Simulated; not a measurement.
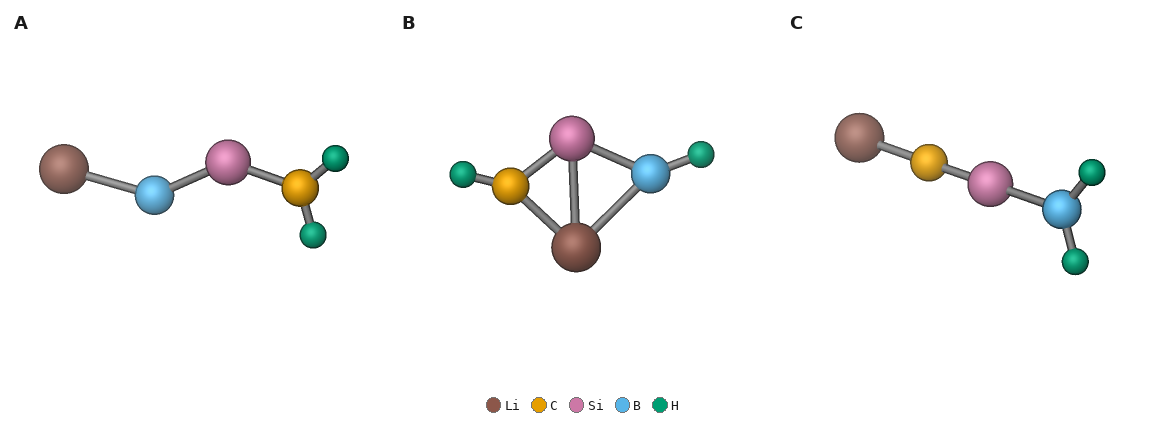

3 stationary structures of one formula. Geometries: PBE0-D4/def2-TZVP. Electronic energies: RHF-CCSD(T) (frozen core)/def2-TZVPP, without zero-point energy. No frequency run is at hand to confirm each as a minimum.

Question: Which structure is the most stable?

Answer: B is lowest (Cs); C lies 0.452 eV above it, A lies 0.886 eV above it (Cs).

Timing: 3 timed runs behind this (CCSD(T)/def2-TZVPP; inputs of 6 atoms) took 15 to 16 s of wall time each, on 2 threads of Arm Neoverse V1. The hosts were shared, so the times are rough. The program was a development build.
